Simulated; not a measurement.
# Is ZrInGa in the AlB2 type a stable metal?

The plan: relax ZrInGa in the AlB2 type, check its phonons, and, if the lattice is stable, compute its Eliashberg function and ρ(T).

Method: DFT PBE, scalar-relativistic, plane waves, PAW; PAW set soft_1.

The structure was built from a prototype and need not be the compound's stable phase.

## 1. Starting point

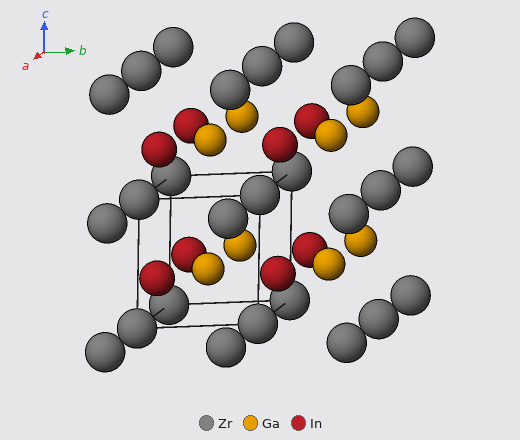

Start, viewed slightly off an axis; zirconium grey, gallium orange, indium red. 2×2×2 cells are drawn. Some periodic images of atoms are drawn too.

As a file:

```cif
data_structure
_symmetry_space_group_name_H-M 'P-6m2'
_symmetry_Int_Tables_number 187
_cell_length_a 4.2325
_cell_length_b 4.2325
_cell_length_c 4.4441
_cell_angle_alpha 90.000
_cell_angle_beta 90.000
_cell_angle_gamma 120.000
_cell_volume 68.94
loop_
_atom_site_label
_atom_site_type_symbol
_atom_site_symmetry_multiplicity
_atom_site_Wyckoff_symbol
_atom_site_fract_x
_atom_site_fract_y
_atom_site_fract_z
_atom_site_occupancy
Zr1 Zr 1 a 0.00000 0.00000 0.00000 1
Ga1 Ga 1 d 0.33333 0.66667 0.50000 1
In1 In 1 f 0.66667 0.33333 0.50000 1
```

## 2. Relaxation

Lattice constant and positions set the bands and the force constants, so the cell is relaxed first.

The input, input.yaml:

```yaml
crystal:
  lattice:
    - [4.23247, 0.0, 0.0]
    - [-2.11623, 3.66542, 0.0]
    - [0.0, 0.0, 4.44409]
  atoms:
    - { symbol: Zr, position: [0.0, 0.0, 0.0] }
    - { symbol: Ga, position: [0.33333333, 0.66666667, 0.5] }
    - { symbol: In, position: [0.66666667, 0.33333333, 0.5] }
kpoints:
  mp_grid: { grid: [9, 9, 8] }
hamiltonian:
  xc: pbe
  pseudopotentials: { kind: paw, paw: { folder: soft_1 } }
scf:
  occupations: { method: gaussian, width: 0.1 }
output:
  forces: true
  stress: true
  eigenvalues: true
relax:
  adjacent_minimum: "off"
  f_tol: 0.005
  max_steps: 80
  cell: { stress_tol: 0.05 }
```

Command:

```console
$ dft run input.yaml --threads 4 --pin off --max-ram 12288MiB --backend cpu --events-out ev --progress --plain --runs-dir out
```

Numbers of over 12 decimals in the logs are rounded to 6 here.

The log of the run:

```text
Engine: dft, aarch64-unknown-linux-gnu
Pseudopotentials: kind: paw
Pseudopotential: Zr, paw, valence charge 12, recommended cutoff 420 eV (normal), soft_1/Zr.paw
Pseudopotential: Ga, paw, valence charge 13, recommended cutoff 420 eV (normal), soft_1/Ga.paw
Pseudopotential: In, paw, valence charge 13, recommended cutoff 420 eV (normal), soft_1/In.paw
Functional definition: PBE
  parameter kappa = 0.804
  parameter beta = 0.066725
  exchange = pbe_x(kappa = kappa, mu = beta*pi^2/3)
  correlation = pbe_c(beta = beta)
Crystal: 3 atoms, lattice volume = 68.945 Å³
Basis set: ecut = 420 eV, 1353 PW (Γ), exchange–correlation on 60×60×60 points (8 copies of the dense FFT grid, shifted against one another)
Bands: 23, of which v1, the nominal top of the filled ones, is band 19 counted from 1 (18 counted from 0)
Symmetry: 12 space group operations
Space group: P-6m2 (ITA 187), of the structure as read, at distance tolerance 4.1e-5 Å
k-points: 60 of 648 (time reversal used)
Non-local potential: Zr, projectors of the file, l = 0: 3, l = 1: 2, l = 2: 2, l = 3: 1
Non-local potential: Ga, projectors of the file, l = 0: 2, l = 1: 2, l = 2: 3, l = 3: 1
Non-local potential: In, projectors of the file, l = 0: 2, l = 1: 2, l = 2: 2, l = 3: 1
PAW form: soft (Blöchl's): semilocal exchange-correlation on the pseudo side does not see the compensation charge
PAW one-centre angular grid: Zr, 590 points (default); XC on 64 Gauss nodes
PAW one-centre angular grid: Ga, 590 points (default); XC on 64 Gauss nodes
PAW one-centre angular grid: In, 590 points (default); XC on 64 Gauss nodes
Initial density: superposition of atomic densities (chi_scale 0.1, normalization cell, long waves kept (reshape's long-wave potential 0.00 eV rms))
Initial wavefunctions: pseudopotential atomic-orbital guess
Functional: x = pbe(κ = 0.804, μ = 0.219515), c = pbe(β = 0.066725)
SCF iter   1: F=—  HF=-13564.817577 eV  |F-HF|=—  |Δ(HF+E_count)|=         —  Δρ=3.39e-2  dr2=1.07e0  ethr=3.10e-3  ⟨swp⟩=5.8  Hψ=6162  notcnv=0
preconditioner: auto → Kerker (q_TF=auto, 2.470 Å⁻¹)  [metal: Δε(μ)=0.020 eV  Ē_g=11.467 eV  σ=0.100 eV  W_gap=0.11  n_scr=20 (ndim 8)  ℏωp=24.5 eV  f_vac=0.000  D(μ)=0.62/eV (n_scr^D=0)]
SCF iter   2: F=—  HF=-13564.541353 eV  |F-HF|=—  |Δ(HF+E_count)|=   2.76e-1  Δρ=1.94e-2  dr2=2.05e-1  ethr=2.81e-3  ⟨swp⟩=2.0  Hψ=3000  notcnv=0
SCF iter   3: F=—  HF=-13564.540279 eV  |F-HF|=—  |Δ(HF+E_count)|=   1.07e-3  Δρ=9.20e-3  dr2=5.20e-2  ethr=5.38e-4  ⟨swp⟩=2.0  Hψ=2517  notcnv=0
SCF iter   4: F=—  HF=-13564.536710 eV  |F-HF|=—  |Δ(HF+E_count)|=   3.57e-3  Δρ=3.76e-3  dr2=6.74e-3  ethr=1.37e-4  ⟨swp⟩=2.0  Hψ=2519  notcnv=0
SCF iter   5: F=—  HF=-13564.536409 eV  |F-HF|=—  |Δ(HF+E_count)|=   3.01e-4  Δρ=8.23e-4  dr2=4.58e-4  ethr=1.77e-5  ⟨swp⟩=2.0  Hψ=2271  notcnv=0
SCF iter   6: F=—  HF=-13564.536416 eV  |F-HF|=—  |Δ(HF+E_count)|=   7.07e-6  Δρ=2.13e-4  dr2=4.62e-5  ethr=1.20e-6  ⟨swp⟩=2.0  Hψ=2274  notcnv=0
SCF iter   7: F=—  HF=-13564.536412 eV  |F-HF|=—  |Δ(HF+E_count)|=   3.61e-6  Δρ=5.97e-5  dr2=6.94e-6  ethr=1.22e-7  ⟨swp⟩=3.0  Hψ=2539  notcnv=0
SCF iter   8: F=—  HF=-13564.536410 eV  |F-HF|=—  |Δ(HF+E_count)|=   1.88e-6  Δρ=2.38e-5  dr2=4.06e-7  ethr=1.83e-8  ⟨swp⟩=2.0  Hψ=1677  notcnv=0
SCF iter   9: F=-13564.536410 eV  HF=-13564.536410 eV  |F-HF|=1.97e-8  |Δ(HF+E_count)|=   6.22e-8  Δρ=6.63e-6  dr2=5.24e-8  ethr=2.63e-10  ⟨swp⟩=4.6  Hψ=5514  notcnv=0
SCF 1 converged in 9 iterations: F = -13564.536410 eV  dr2 = 5.24e-8
  greatest PAW one-centre occupation: 0.996 electrons in one spin orbital (limit 2), on the Zr atom at site 0 (counted from 0), in its partial waves of l = 0
relax step   1: F+E_penalty+E_count = -13564.53641030 eV  Δ(F+E_penalty+E_count) = +0.000e0 eV  max|allowed force component| = 5.860e-17 eV/Å  Δτ_max = 0.0000 Å  P = -2.318 GPa  Ω = 68.945 Å³  (9 SCF iters, dr2 threshold 1.00e-7 eV, accepted)
Crystal: 3 atoms, lattice volume = 67.059 Å³
Basis set: ecut = 420 eV, 1305 PW (Γ), exchange–correlation on 60×60×60 points (8 copies of the dense FFT grid, shifted against one another)
Initial density: handed on by an earlier stage of this run
Initial wavefunctions: those handed on with the density
iter 1 solved again at ethr=6.13e-5 eV; its pass at ethr=3.10e-3 eV (dr2=2.33e-2 eV) is discarded
SCF iter   1: F=—  HF=-13564.871623 eV  |F-HF|=—  |Δ(HF+E_count)|=         —  Δρ=4.11e-3  dr2=2.38e-2  ethr=6.13e-5  ⟨swp⟩=1.6  Hψ=8624  notcnv=0
preconditioner: auto → Kerker (q_TF=auto, 2.482 Å⁻¹)  [metal: Δε(μ)=0.053 eV  Ē_g=12.693 eV  σ=0.100 eV  W_gap=0.28  n_scr=20 (ndim 8)  ℏωp=24.8 eV  f_vac=0.000  D(μ)=0.59/eV (n_scr^D=0)]
SCF iter   2: F=—  HF=-13564.867211 eV  |F-HF|=—  |Δ(HF+E_count)|=   4.41e-3  Δρ=2.28e-3  dr2=6.52e-3  ethr=6.13e-5  ⟨swp⟩=2.0  Hψ=1485  notcnv=0
SCF iter   3: F=—  HF=-13564.865662 eV  |F-HF|=—  |Δ(HF+E_count)|=   1.55e-3  Δρ=7.19e-4  dr2=4.99e-4  ethr=1.72e-5  ⟨swp⟩=2.0  Hψ=2227  notcnv=0
SCF iter   4: F=—  HF=-13564.865428 eV  |F-HF|=—  |Δ(HF+E_count)|=   2.34e-4  Δρ=3.45e-4  dr2=1.15e-4  ethr=1.31e-6  ⟨swp⟩=2.0  Hψ=2407  notcnv=0
SCF iter   5: F=—  HF=-13564.865374 eV  |F-HF|=—  |Δ(HF+E_count)|=   5.44e-5  Δρ=1.26e-4  dr2=1.67e-5  ethr=3.02e-7  ⟨swp⟩=2.0  Hψ=2301  notcnv=0
SCF iter   6: F=—  HF=-13564.865370 eV  |F-HF|=—  |Δ(HF+E_count)|=   3.68e-6  Δρ=3.10e-5  dr2=8.30e-7  ethr=4.40e-8  ⟨swp⟩=2.1  Hψ=2377  notcnv=0
SCF iter   7: F=-13564.865370 eV  HF=-13564.865370 eV  |F-HF|=5.90e-8  |Δ(HF+E_count)|=   5.16e-8  Δρ=1.10e-5  dr2=1.26e-7  ethr=7.89e-10  ⟨swp⟩=6.6  Hψ=7220  notcnv=0
SCF 2 converged in 7 iterations: F = -13564.865370 eV  dr2 = 1.26e-7
relax step   2: F+E_penalty+E_count = -13564.86537025 eV  Δ(F+E_penalty+E_count) = -3.290e-1 eV  max|allowed force component| = 3.417e-17 eV/Å  Δτ_max = 0.0000 Å  P = -2.324 GPa  Ω = 67.059 Å³  energy of the carried Pulay correction = +2.989e-4 eV  (7 SCF iters, dr2 threshold 3.00e-7 eV, accepted)
Crystal: 3 atoms, lattice volume = 64.612 Å³
Basis set: ecut = 420 eV, 1267 PW (Γ), exchange–correlation on 60×60×60 points (8 copies of the dense FFT grid, shifted against one another)
iter 1 solved again at ethr=7.83e-5 eV; its pass at ethr=3.10e-3 eV (dr2=2.97e-2 eV) is discarded
SCF iter   1: F=—  HF=-13565.110440 eV  |F-HF|=—  |Δ(HF+E_count)|=         —  Δρ=4.43e-3  dr2=3.02e-2  ethr=7.83e-5  ⟨swp⟩=1.9  Hψ=9764  notcnv=0
preconditioner: auto → Kerker (q_TF=auto, 2.497 Å⁻¹)  [metal: Δε(μ)=0.035 eV  Ē_g=12.812 eV  σ=0.100 eV  W_gap=0.19  n_scr=20 (ndim 8)  ℏωp=25.3 eV  f_vac=0.000  D(μ)=0.69/eV (n_scr^D=0)]
[...]
SCF iter   6: F=—  HF=-13565.102147 eV  |F-HF|=—  |Δ(HF+E_count)|=   2.32e-6  Δρ=3.23e-5  dr2=1.19e-6  ethr=3.40e-8  ⟨swp⟩=2.0  Hψ=2515  notcnv=0
SCF iter   7: F=-13565.102147 eV  HF=-13565.102147 eV  |F-HF|=3.23e-8  |Δ(HF+E_count)|=   1.42e-7  Δρ=8.90e-6  dr2=7.43e-8  ethr=7.89e-10  ⟨swp⟩=8.0  Hψ=7736  notcnv=0
SCF 3 converged in 7 iterations: F = -13565.102147 eV  dr2 = 7.43e-8
relax step   3: F+E_penalty+E_count = -13565.10214657 eV  Δ(F+E_penalty+E_count) = -2.368e-1 eV  max|allowed force component| = 1.076e-16 eV/Å  Δτ_max = 0.0000 Å  P = -1.093 GPa  Ω = 64.612 Å³  energy of the carried Pulay correction = +7.065e-4 eV  (7 SCF iters, dr2 threshold 3.00e-7 eV, accepted)
[... from here on, the SCF cycles and remarks between the steps are left out ...]
relax step   4: F+E_penalty+E_count = -13565.24442826 eV  Δ(F+E_penalty+E_count) = -1.423e-1 eV  max|allowed force component| = 6.862e-17 eV/Å  Δτ_max = 0.0000 Å  P = +0.194 GPa  Ω = 62.522 Å³  energy of the carried Pulay correction = +1.076e-3 eV  (8 SCF iters, dr2 threshold 3.00e-7 eV, accepted)
relax step   5: F+E_penalty+E_count = -13565.29659228 eV  Δ(F+E_penalty+E_count) = -5.216e-2 eV  max|allowed force component| = 7.055e-17 eV/Å  Δτ_max = 0.0000 Å  P = +0.821 GPa  Ω = 61.372 Å³  energy of the carried Pulay correction = +1.289e-3 eV  (7 SCF iters, dr2 threshold 3.00e-7 eV, accepted)
relax step   6: F+E_penalty+E_count = -13565.31938452 eV  Δ(F+E_penalty+E_count) = -2.279e-2 eV  max|allowed force component| = 6.611e-17 eV/Å  Δτ_max = 0.0000 Å  P = -0.240 GPa  Ω = 61.745 Å³  energy of the carried Pulay correction = +1.223e-3 eV  (6 SCF iters, dr2 threshold 3.00e-7 eV, accepted)
relax step   7: F+E_penalty+E_count = -13565.36034861 eV  Δ(F+E_penalty+E_count) = -4.096e-2 eV  max|allowed force component| = 5.667e-17 eV/Å  Δτ_max = 0.0000 Å  P = +0.946 GPa  Ω = 60.667 Å³  energy of the carried Pulay correction = +1.427e-3 eV  (7 SCF iters, dr2 threshold 3.00e-7 eV, accepted)
relax step   8: F+E_penalty+E_count = -13565.38580870 eV  Δ(F+E_penalty+E_count) = -2.546e-2 eV  max|allowed force component| = 2.790e-17 eV/Å  Δτ_max = 0.0000 Å  P = -0.617 GPa  Ω = 61.592 Å³  energy of the carried Pulay correction = +1.259e-3 eV  (6 SCF iters, dr2 threshold 3.00e-7 eV, accepted)
relax step   9: F+E_penalty+E_count = -13565.38998838 eV  Δ(F+E_penalty+E_count) = -4.180e-3 eV  max|allowed force component| = 3.951e-17 eV/Å  Δτ_max = 0.0000 Å  P = -0.393 GPa  Ω = 61.373 Å³  energy of the carried Pulay correction = +1.297e-3 eV  (7 SCF iters, dr2 threshold 3.00e-7 eV, accepted)
relax step  10: F+E_penalty+E_count = -13565.39376410 eV  Δ(F+E_penalty+E_count) = -3.776e-3 eV  max|allowed force component| = 3.932e-17 eV/Å  Δτ_max = 0.0000 Å  P = -0.006 GPa  Ω = 61.080 Å³  energy of the carried Pulay correction = +1.353e-3 eV  (6 SCF iters, dr2 threshold 3.00e-7 eV, accepted)
Basis set: ecut = 420 eV, 1217 PW (Γ), exchange–correlation on 64×64×48 points (8 copies of the dense FFT grid, shifted against one another)
Initial wavefunctions: pseudopotential atomic-orbital guess (no wavefunctions were taken with the density)
iter 1 solved again at ethr=8.47e-8 eV; its pass at ethr=3.10e-3 eV (dr2=3.22e-5 eV) is discarded
SCF iter   1: F=—  HF=-13565.391999 eV  |F-HF|=—  |Δ(HF+E_count)|=         —  Δρ=1.37e-3  dr2=3.05e-5  ethr=8.47e-8  ⟨swp⟩=2.7  Hψ=9954  notcnv=0
preconditioner: auto → Kerker (q_TF=auto, 2.521 Å⁻¹)  [metal: Δε(μ)=0.023 eV  Ē_g=15.603 eV  σ=0.100 eV  W_gap=0.13  n_scr=20 (ndim 8)  ℏωp=28.5 eV  f_vac=0.000  D(μ)=3.31/eV (n_scr^D=32)]
SCF iter   2: F=—  HF=-13565.394036 eV  |F-HF|=—  |Δ(HF+E_count)|=   2.04e-3  Δρ=7.08e-4  dr2=1.19e-5  ethr=8.02e-8  ⟨swp⟩=2.0  Hψ=1697  notcnv=0
SCF iter   3: F=—  HF=-13565.394707 eV  |F-HF|=—  |Δ(HF+E_count)|=   6.70e-4  Δρ=1.10e-4  dr2=3.09e-7  ethr=3.13e-8  ⟨swp⟩=2.0  Hψ=2091  notcnv=0
SCF iter   4: F=—  HF=-13565.394719 eV  |F-HF|=—  |Δ(HF+E_count)|=   1.24e-5  Δρ=2.25e-5  dr2=5.60e-8  ethr=8.14e-10  ⟨swp⟩=2.0  Hψ=2288  notcnv=0
SCF iter   5: F=—  HF=-13565.394720 eV  |F-HF|=—  |Δ(HF+E_count)|=   6.04e-7  Δρ=3.60e-6  dr2=3.66e-9  ethr=1.47e-10  ⟨swp⟩=2.0  Hψ=2274  notcnv=0
SCF iter   6: F=—  HF=-13565.394720 eV  |F-HF|=—  |Δ(HF+E_count)|=   5.59e-9  Δρ=1.54e-6  dr2=4.33e-10  ethr=9.62e-12  ⟨swp⟩=2.0  Hψ=2286  notcnv=0
SCF iter   7: F=-13565.394720 eV  HF=-13565.394720 eV  |F-HF|=7.28e-12  |Δ(HF+E_count)|=   1.60e-9  Δρ=1.77e-7  dr2=2.42e-11  ethr=1.00e-12  ⟨swp⟩=4.1  Hψ=6792  notcnv=0
SCF 11 converged in 7 iterations: F = -13565.394720 eV  dr2 = 2.42e-11
relax step  11: F+E_penalty+E_count = -13565.39471959 eV  Δ(F+E_penalty+E_count) = -9.555e-4 eV  max|allowed force component| = 3.074e-17 eV/Å  Δτ_max = 0.0000 Å  P = +0.038 GPa  Ω = 61.080 Å³  stress off target by 4.91e-2 GPa  SCF on the basis re-selected at this cell (its energy is not comparable with the rows above)  (7 SCF iters)
basis re-selected at this cell: Δ(F+E_penalty+E_count) = -9.555e-4 eV, ΔP = +0.044 GPa vs the last step (what re-selecting the basis moved, of the pressure what is left beyond the Pulay correction that the steps carried, after the strain that the cell walked since its last selection, with what the two solves' SCF thresholds leave and, on support functions, any second-order correction that the steps lacked; it is no measure of the basis error at this ecutwfc). The dense FFT grid was sized anew with the basis: this SCF ran on 32×32×24 points, the steps before it on 30×30×30, so part of this shift can come from that change (see relax.cell in the input reference). [rest of the remark cut]
SCF converged after 7 iterations
Free energy (F): -13565.394720 eV
Harris-Foulkes:  -13565.394720 eV  (|F-HF|=7.28e-12)
Internal energy: -13565.378191 eV  (E = F + TS)
E sigma→0 (E₀):  -13565.386455 eV
Entropy (-TS):   -0.016529 eV (-5.510 meV/atom)
Fermi energy:    13.421122 eV
--- Per-component energies (eV) ---
  E_band       = -91.603761
  E_kinetic    = 648.186246
  E_local      = -2749.242167  (includes V_loc(G=0)·N_el)
  E_nonlocal   = 307.503079
  E_hartree    = 1404.338640
  E_xc         = -362.081273
  E_vxc        = -329.813177  (∫ρ·V_xc dr)
  E_paw        = -9163.689905  (= ΣΔE_a)
  E_vpaw       = -776.914982  (= ΣTr[D̂ρ^β])
  E_aug_tail   = -0.000080  (compensation charges beyond the density's cutoff)
  E_ewald      = -3650.392732
  E_smearing   = -0.016529  (= −TS)
  E_closure    = 0.000000  (closes the sum)
  Σ components = -13565.394720   (vs F -13565.394720, Δ=0.00e0)
--- Forces (eV/Å), atoms counted from 1 ---
  atom   1  Zr     0.00000000    -0.00000000     0.00000000
  atom   2  Ga    -0.00000000     0.00000000     0.00000000
  atom   3  In     0.00000000    -0.00000000     0.00000000
  max |Σ_I F_I| component: 3.27e-17 eV/Å
--- Stress (GPa, compression-positive) ---
        0.049053       0.000000       0.000000
        0.000000       0.049053       0.000000
        0.000000       0.000000       0.016865
  P = ⅓ Tr σ = 0.0383 GPa (0.383 kbar)
--- Band table (eV; the first three rows and the last of 60) ---
  k-point 0: bands = [... 15 lower, 10.3223, 10.3223, 11.4445, 11.9396, 15.0324, 15.0324, 15.7746, 15.7746]
  k-point 1: bands = [... 15 lower, 10.5678, 10.5678, 11.6706, 12.1829, 14.0258, 14.0258, 15.9669, 16.8805]
  k-point 2: bands = [... 15 lower, 11.2815, 11.2815, 11.6388, 12.3577, 12.9566, 12.9566, 15.1385, 16.9344]
  k-point 59: bands = [... 15 lower, 7.9112, 10.7065, 10.8311, 11.3521, 14.1361, 14.7288, 15.3587, 15.5473]
--- Relaxed structure (10 steps of the walk, 10 accepted, 1 SCFs on fresh bases) ---
  F+E_penalty+E_count = -13565.39471959 eV   max|allowed force component| = 3.074e-17 eV/Å   (the final SCF, on the basis selected at the relaxed cell)
  cell:  # Å, volume = 61.0804 Å³
    - [4.705536, -3.209408095230425e-6, -1.34292775588793e-17]
    - [-2.352765, 4.075115, 6.7146308471391575e-18]
    - [-1.4100742912610343e-17, 0, 3.185318]
  atoms:
    - { symbol: Zr, position: [0, 0, 0] }
    - { symbol: Ga, position: [0.333333, 0.666667, 0.5] }
    - { symbol: In, position: [0.666667, 0.333333, 0.5] }
```

The job ended after 44 s (4 threads of Arm Neoverse V1, shared host; peak memory 0.49 GiB).

The steps of the relaxation:

```tsv
step	energy less that of the first step (eV)	largest force component (eV/Å)	pressure (GPa)	volume (Å³)
1	0.0000	0.0000	-2.32	68.94
2	-0.3290	0.0000	-2.32	67.06
3	-0.5657	0.0000	-1.09	64.61
4	-0.7080	0.0000	0.19	62.52
5	-0.7602	0.0000	0.82	61.37
6	-0.7830	0.0000	-0.24	61.74
7	-0.8239	0.0000	0.95	60.67
8	-0.8494	0.0000	-0.62	61.59
9	-0.8536	0.0000	-0.39	61.37
10	-0.8574	0.0000	-0.01	61.08
11*	-0.8583	0.0000	0.04	61.08
```

Relaxation steps marked * repeat the geometry before them on a plane-wave basis chosen anew for their cell, so energy and pressure can jump there.

The run keeps the 12 symmetry operations that it works with, so distortions that break them were not tested.

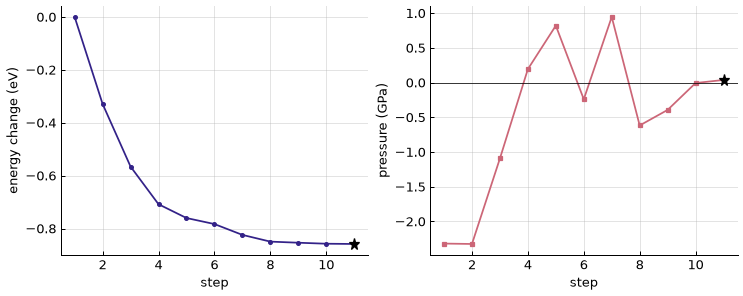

Energy and pressure along the relaxation. Stars mark steps on a basis chosen anew.

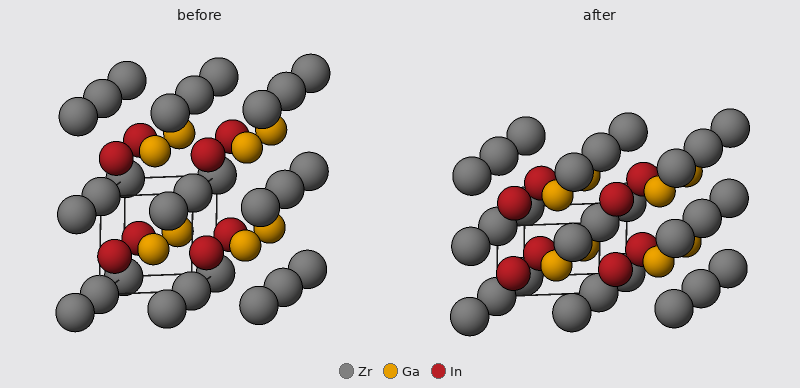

The structure before and after the relaxation, drawn at the same scale.

```tsv
cell as run	before	after	change
a (Å)	4.232	4.706	+11.2 %
b (Å)	4.232	4.706	+11.2 %
c (Å)	4.444	3.185	-28.3 %
volume (Å³/atom)	22.98	20.36	-11.4 %
```

The relaxed structure:

```xyz
3
Lattice="4.7055 0.0000 0.0000 -2.3528 4.0751 0.0000 0.0000 0.0000 3.1853" Properties=species:S:1:pos:R:3 pbc="T T T"
Zr    0.0000    0.0000    0.0000
Ga    0.0000    2.7167    1.5927
In    2.3528    1.3584    1.5927
```

This step gave:

```
pressure          : 0.03832 GPa
volume per atom   : 20.36 Å³/atom
metallic on mesh  : yes
gap on the k-mesh : 0 eV
```

The largest force is now zero by symmetry and the largest stress component 0.049 GPa.

## 3. Relaxation

The cell moved far, so the relaxation is started again from the new cell to confirm it.

input.yaml, the sections that differ from step 2:

```yaml
crystal:
  lattice:
    - [4.7055356461, -3.2094e-06, 0.0]
    - [-2.3527650436, 4.0751150126, 0.0]
    - [0.0, 0.0, 3.1853178482]
  atoms:
    - { symbol: Zr, position: [0.0, 0.0, 0.0] }
    - { symbol: Ga, position: [0.3333333333, 0.6666666667, 0.5] }
    - { symbol: In, position: [0.6666666667, 0.3333333333, 0.5] }
kpoints:
  mp_grid: { grid: [9, 9, 10] }
# hamiltonian, scf, output, relax: as in step 2
```

The log of the run:

```text
[the first part of the log is left out]
  E_vxc        = -329.812354  (∫ρ·V_xc dr)
  E_paw        = -9163.673584  (= ΣΔE_a)
  E_vpaw       = -776.893504  (= ΣTr[D̂ρ^β])
  E_aug_tail   = -0.000074  (compensation charges beyond the density's cutoff)
  E_ewald      = -3648.365134
  E_smearing   = -0.017157  (= −TS)
  E_closure    = -0.000000  (closes the sum)
  Σ components = -13565.392828   (vs F -13565.392828, Δ=0.00e0)
[...]
--- Stress (GPa, compression-positive) ---
       -0.001063       0.000000      -0.000000
        0.000000      -0.001063      -0.000000
       -0.000000      -0.000000      -0.001006
  P = ⅓ Tr σ = -0.0010 GPa (-0.010 kbar)
--- Band table (eV; the first three rows and the last of 72) ---
[...]
--- Relaxed structure (4 steps of the walk, 4 accepted, 1 SCFs on fresh bases) ---
[...]
cell:  # Å, volume = 61.1228 Å³
    - [4.694796, -3.2020909940905914e-6, -2.6087548425085706e-19]
    - [-2.347395, 4.065814, 1.3043758803315394e-19]
    - [-1.7659441956080869e-19, 0, 3.202132]
  atoms:
    - { symbol: Zr, position: [0, 0, 0] }
    - { symbol: Ga, position: [0.333333, 0.666667, 0.5] }
    - { symbol: In, position: [0.666667, 0.333333, 0.5] }
```

Run time: 17 s. Hardware: 4 threads; peak memory 0.48 GiB; 64 s of CPU time.

The steps of the relaxation:

```tsv
step	energy less that of the first step (eV)	largest force component (eV/Å)	pressure (GPa)	volume (Å³)
1	0.0000	0.0000	0.05	61.08
2	-0.0004	0.0000	-0.20	61.26
3	-0.0004	0.0000	0.13	61.03
4	-0.0005	0.0000	0.00	61.12
5	-0.0005	0.0000	0.00	61.12
```

The log counts 1 steps on a newly chosen plane-wave basis, not all of them marked here; energy and pressure can jump at such steps.

```tsv
conventional cell, symmetrised	before	after	change
a (Å)	4.706	4.695	-0.2 %
b (Å)	4.706	4.695	-0.2 %
c (Å)	3.185	3.202	+0.5 %
volume (Å³/atom)	20.36	20.37	+0.1 %
```

Final coordinates:

```xyz
3
Lattice="4.6948 0.0000 0.0000 -2.3474 4.0658 0.0000 0.0000 0.0000 3.2021" Properties=species:S:1:pos:R:3 pbc="T T T"
Zr    0.0000    0.0000    0.0000
Ga    0.0000    2.7105    1.6011
In    2.3474    1.3553    1.6011
```

Numbers from this step:

```
pressure        : -0.001044 GPa
volume per atom : 20.37 Å³/atom
```

The largest force is now zero by symmetry and the largest stress component 0.0011 GPa.

[end of part 1 of 3]

[Logs are printed without paths, hosts, clocks, repeated set-up lines and the standing remarks that a program may print on its own settings, such as how far it seeks lower states.]

[Hosts, paths, dates, database ids (printed as entryN), source tags and the programs' standing remarks are cut or masked in the printed files.]
